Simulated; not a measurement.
Single-point calculation, with input and output: CH$_{6}$Ge (charge +1)

CH$_{6}$Ge, charge +1, multiplicity 2, computed with UKS B3LYP-D4/def2-TZVP.

Figures and captions count atoms from 1; the log counts them from 0 in places.

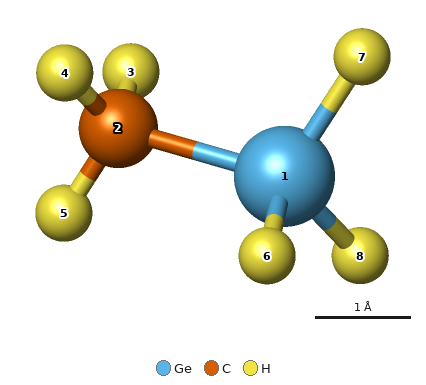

Fig. 1: The structure (ball-and-stick view, seen at a tilt; atoms are numbered from 1 in the order of the input). Sticks mark near contacts. Bond lengths as drawn: C–Ge 1.97 Å, C–H 1.09 Å and Ge–H 1.54 Å.

**The input**
```yaml
crystal:
  periodic: [false, false, false]
  atoms:
    - { symbol: Ge, position_ang: [-0.001918, 0.00311, -0.92321] }
    - { symbol: C, position_ang: [0.002173, -0.003506, 1.042975] }
    - { symbol: H, position_ang: [-1.018957, 0.028826, 1.421959] }
    - { symbol: H, position_ang: [0.543005, 0.863422, 1.42155] }
    - { symbol: H, position_ang: [0.484798, -0.906571, 1.415709] }
    - { symbol: H, position_ang: [1.440806, -0.033944, -1.462799] }
    - { symbol: H, position_ang: [-0.691296, 1.27474, -1.453968] }
    - { symbol: H, position_ang: [-0.758613, -1.226066, -1.462215] }
magnetization:
  spin_polarized: true
  initial_magnetization: 1
total_charge: 1
basis:
  gaussian: { orbitals: def2-TZVP }
hamiltonian:
  xc: { name: B3LYP }
  dispersion: d4
output:
  forces: true
```

Machine: 1 thread of Arm Neoverse V2, 24 GiB of memory available, shared host.

Command:
```bash
dft run input.yaml --threads 1 --pin off --max-ram 2560MiB --backend cpu --events-out ev --progress --plain --runs-dir out
```

**Log**
```
Engine: dft, aarch64-unknown-linux-gnu
Functional definition: B3LYP
  parameter a0 = 0.2
  parameter ax = 0.72
  parameter ac = 0.81
  exchange = (1 - a0 - ax)*slater_x + ax*b88_x + a0*exact_x
  correlation = (1 - ac)*vwn_rpa_c + ac*lyp_c
833 factors; their error is unknown
mean field evaluation 1: about -57629.1773 eV, gradient 5.6e1 eV
mean field evaluation 2: about -57603.3169 eV, gradient 7.4e1 eV
mean field evaluation 4: about -57643.0456 eV, gradient 5.6e0 eV
mean field evaluation 8: about -57643.3582 eV, gradient 2.1e0 eV
mean field evaluation 16: about -57643.5713 eV, gradient 9.7e-2 eV
mean field evaluation 32: about -57643.6955 eV, gradient 6.2e-1 eV
mean field -57643.77805800 eV, -2118.3697712755 hartree, gradient 1.1e-5 eV, S^2 0.753165; 6 other end points of the search recorded, 0 dependent functions left out
the calculation of the forces begins
reference -57643.77829121 eV, -2118.3697798459 hartree; 22, 21 occupied and 93, 94 virtual orbitals, 833 factors
Total energy: -57643.90253557 eV, -2118.3743457417 hartree
Atom 0 at    -0.001918     0.003110    -0.923210 Å, force    -0.009314     0.014965    -4.375800 eV/Å
Atom 1 at     0.002173    -0.003506     1.042975 Å, force     0.010479    -0.016918     4.971917 eV/Å
Atom 2 at    -1.018957     0.028826     1.421959 Å, force    -0.538420     0.020246    -0.888241 eV/Å
Atom 3 at     0.543005     0.863422     1.421550 Å, force     0.281419     0.458984    -0.888426 eV/Å
Atom 4 at     0.484798    -0.906571     1.415709 Å, force     0.251428    -0.470189    -0.891398 eV/Å
Atom 5 at     1.440806    -0.033944    -1.462799 Å, force     0.282078    -0.010116     0.690071 eV/Å
Atom 6 at    -0.691296     1.274740    -1.453968 Å, force    -0.132021     0.244426     0.691715 eV/Å
Atom 7 at    -0.758613    -1.226066    -1.462215 Å, force    -0.145650    -0.241398     0.690163 eV/Å
Dipole moment:     0.001224    -0.001983     0.585078 e Å
```

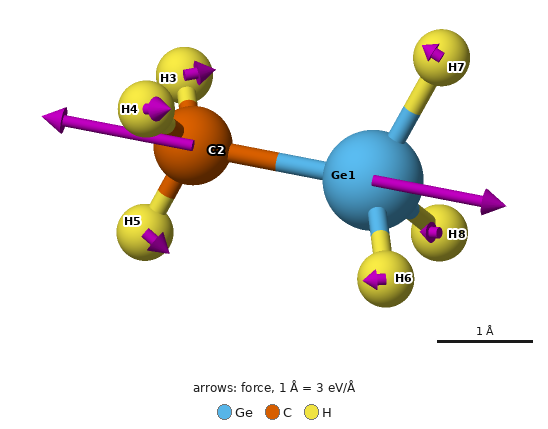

Fig. 2: Forces on the atoms as pink arrows (ball-and-stick view, seen at a tilt; atoms are numbered from 1 in the order of the input). The largest act on C2 (4.97 eV/Å); Ge1 (4.38 eV/Å). The geometry is not a stationary point of this energy.

**Results in brief**

| quantity | value |
| --- | --- |
| outcome | converged |
| total energy | −57643.9025 eV |
| mean-field energy | −57643.7783 eV |
| ⟨S²⟩ | 0.753 |
| largest force (length of the vector) | 4.972 eV/Å |
| wall time | 15 s |
| peak memory | 0.26 GiB |
